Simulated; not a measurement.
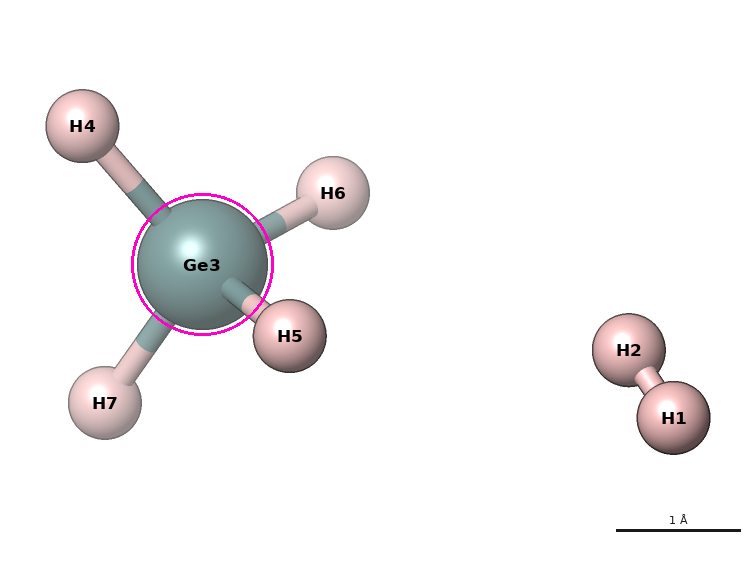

Orthographic view. Distant atoms are faded towards the background colour. The computed structure is the end point of a PBE-D4/def2-SVP optimisation. No frequency run is at hand to confirm it as a minimum.

**Name the neighbours of the circled atom.**

The circled atom is Ge3; it is bonded to H4, H5, H6, H7.

**Of Ge3 and H5, which is nearer the viewer?**

H5; the bond to Ge3 points away from the viewer, so it looks shorter than its 1.55 Å.

**Which two atoms are farthest apart in space?**

H1 and H4, 5.52 Å.

The run behind this (7 atoms in its input) took 3.2 s of wall time on 2 threads (processor not recorded). The program was a development build.
